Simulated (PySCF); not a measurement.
## Run report: C$_{7}$H$_{16}$Si, NMR shielding calculation

C$_{7}$H$_{16}$Si, SMILES C=C[C@@H](C)C[C@H](C)[SiH3], computed with GIAO LDA/cc-pVDZ NMR shielding, non-relativistic, gas phase (PySCF 2.14.0).

The geometry comes from this level: GFN2-xTB. Figures and captions count atoms from 1; the log counts them from 0 in places.

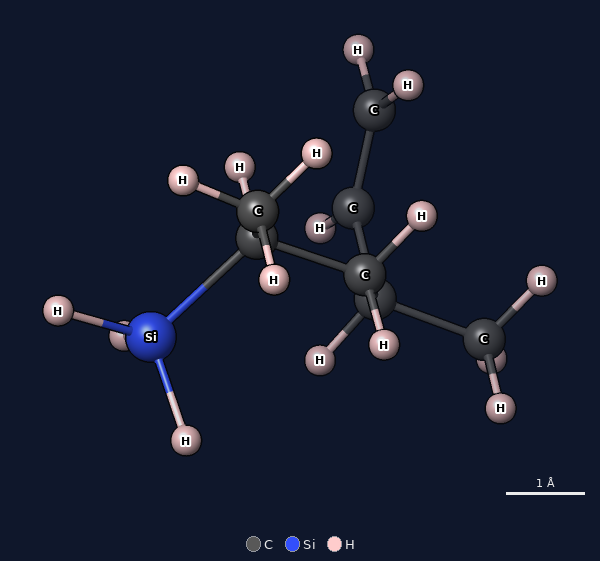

Figure 1. The input geometry (ball-and-stick view, seen at a tilt). Bond lengths as drawn: C–C 1.32 to 1.53 Å, C–H 1.08 to 1.10 Å, C–Si 1.91 Å and H–Si 1.46 to 1.47 Å.

### Summary

| quantity | value |
| --- | --- |
| outcome | converged |
| total energy | −562.033379 hartree |
| HOMO | −6.30 eV |
| LUMO | −0.79 eV |
| dipole moment | 0.69 D |
| isotropic shielding, C | 51.1 to 175.7 ppm |
| isotropic shielding, Si | 462.0 ppm |
| isotropic shielding, H | 24.5 to 30.6 ppm |
| hardware | 1 CPU thread, shared host |
| wall time | 45 s |
| peak memory | 0.73 GiB |

### The input
```
{"job": {"xc": "LDA", "basis": "cc-pVDZ", "kind": "nmr", "pop": false}, "charge": 0, "multiplicity": 1}
C      2.258574     0.431187     1.184948
C      1.886727     0.682551    -0.056440
C      0.922226    -0.129594    -0.877529
C      1.708113    -1.217886    -1.620579
C     -0.211905    -0.756928    -0.064245
C     -1.093275     0.259680     0.665760
C     -2.139181    -0.485502     1.495469
Si    -1.931873     1.508488    -0.511649
H      2.982012     1.046388     1.693481
H      1.861540    -0.391552     1.755206
H      2.333347     1.518246    -0.581337
H      0.474727     0.531798    -1.628403
H      2.162024    -1.905102    -0.909722
H      2.499598    -0.775278    -2.221610
H      1.049496    -1.781707    -2.277747
H     -0.837380    -1.342288    -0.744175
H      0.210732    -1.457556     0.661568
H     -0.454769     0.816762     1.360021
H     -2.804985    -1.058374     0.851977
H     -1.661901    -1.179721     2.187593
H     -2.742694     0.208718     2.076255
H     -2.462148     0.799461    -1.680047
H     -3.036315     2.160853     0.195305
H     -0.984424     2.537119    -0.946544
```

The first line tells a small driver script what to run in PySCF; the rest is the geometry in Å.

Command:
```bash
OMP_NUM_THREADS=1 python <driver script> task.json out
```

### Log
```
coarse grid: 19152 points
cycle   1  E = -561.8610054067  dE =  4.345e-01  |g| = 7.251e-01  |ddm| = 9.090e+00
cycle   2  E = -561.6144644003  dE =  2.465e-01  |g| = 1.186e+00  |ddm| = 3.669e+00
cycle   3  E = -562.0105058183  dE = -3.960e-01  |g| = 1.325e-01  |ddm| = 2.226e+00
cycle   4  E = -562.0146714796  dE = -4.166e-03  |g| = 6.005e-02  |ddm| = 3.031e-01
cycle   5  E = -562.0154151785  dE = -7.437e-04  |g| = 2.737e-02  |ddm| = 1.144e-01
cycle   6  E = -562.0156114720  dE = -1.963e-04  |g| = 9.060e-03  |ddm| = 4.931e-02
cycle   7  E = -562.0156329303  dE = -2.146e-05  |g| = 1.645e-03  |ddm| = 1.513e-02
cycle   8  E = -562.0156336558  dE = -7.255e-07  |g| = 4.121e-04  |ddm| = 3.758e-03
final grid: 176336 points
cycle   9  E = -562.0333675098  dE = -5.257e-05  |g| = 6.483e-03  |ddm| = 8.476e-02
cycle  10  E = -562.0333518360  dE =  1.567e-05  |g| = 9.860e-03  |ddm| = 2.983e-02
cycle  11  E = -562.0333784144  dE = -2.658e-05  |g| = 1.192e-03  |ddm| = 1.861e-02
cycle  12  E = -562.0333787837  dE = -3.693e-07  |g| = 3.956e-04  |ddm| = 2.370e-03
cycle  13  E = -562.0333788194  dE = -3.573e-08  |g| = 1.585e-04  |ddm| = 7.381e-04
cycle  14  E = -562.0333788264  dE = -6.970e-09  |g| = 3.571e-05  |ddm| = 2.705e-04
cycle  15  E = -562.0333788267  dE = -3.179e-10  |g| = 7.613e-06  |ddm| = 6.972e-05
```

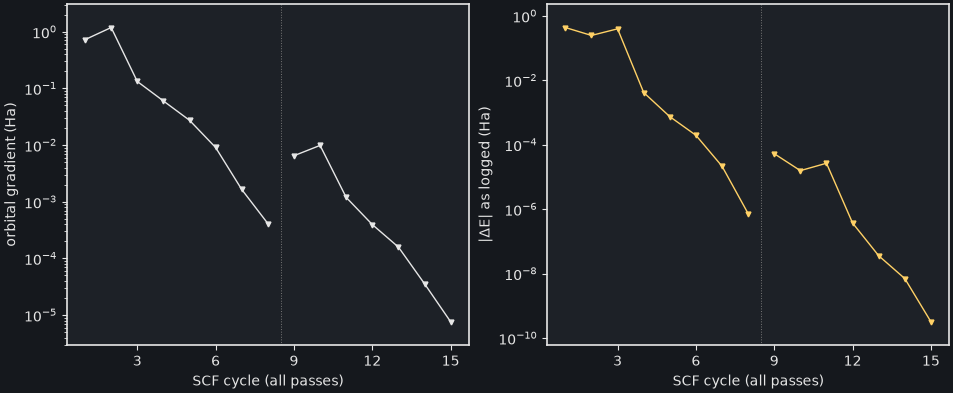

Figure 2. Convergence of the self-consistent field: orbital gradient and size of the energy change against the SCF cycle. The dotted line marks the change from a coarse to the final integration grid. The first 8 cycles use a coarse grid, the final grid takes over at cycle 9, and the field converges after 15 cycles in all.

```
converged SCF energy = -562.0333788267

GIAO shielding tensors (ppm)
atom      isotropic    diamagn.    paramagn.     s11        s22        s33       span
  0 C       83.264     258.474    -175.209    -20.948     83.864    186.876    207.824
  1 C       51.128     253.857    -202.729    -62.866     50.443    165.807    228.673
  2 C      153.464     250.066     -96.602    143.466    151.852    165.073     21.608
  3 C      169.135     246.632     -77.497    150.127    162.679    194.600     44.473
  4 C      148.066     250.816    -102.750    124.732    139.069    180.397     55.664
  5 C      175.744     243.643     -67.899    163.749    177.960    185.523     21.774
  6 C      173.162     246.842     -73.680    152.423    170.429    196.634     44.211
  7 Si     462.026     886.831    -424.805    418.790    446.142    521.146    102.355
  8 H       25.774      28.511      -2.737     23.034     25.443     28.846      5.812
  9 H       25.824      36.341     -10.517     21.435     25.185     30.852      9.418
 10 H       24.526      30.683      -6.157     22.991     23.787     26.799      3.807
 11 H       28.802      34.951      -6.149     24.650     29.283     32.474      7.824
 12 H       30.620      30.364       0.256     27.183     29.185     35.494      8.311
 13 H       29.902      27.751       2.151     25.907     27.482     36.318     10.411
 14 H       30.126      29.955       0.171     25.933     28.095     36.349     10.417
 15 H       29.707      34.742      -5.034     26.072     30.417     32.633      6.561
 16 H       29.139      36.213      -7.074     26.244     29.080     32.093      5.850
 17 H       29.255      34.385      -5.130     24.618     29.287     33.861      9.243
 18 H       30.243      30.224       0.019     26.869     28.142     35.719      8.850
 19 H       30.083      30.893      -0.810     25.662     28.073     36.515     10.853
 20 H       29.943      28.766       1.176     25.174     27.797     36.857     11.683
 21 H       27.741      31.666      -3.924     24.509     26.107     32.608      8.100
 22 H       27.553      30.462      -2.909     23.978     25.405     33.277      9.299
 23 H       27.145      31.930      -4.785     22.984     26.215     32.236      9.252
```

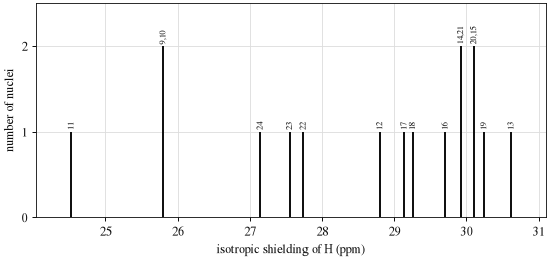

Figure 3. Isotropic shieldings of the hydrogen nuclei in this fixed geometry, labelled by atom number; shielding grows to the right, so chemical shift grows to the left. The least shielded is H11 (24.5 ppm), the most shielded H13 (30.6 ppm).

Hardware used: one thread of Arm Neoverse V1. The machine was shared with other jobs.
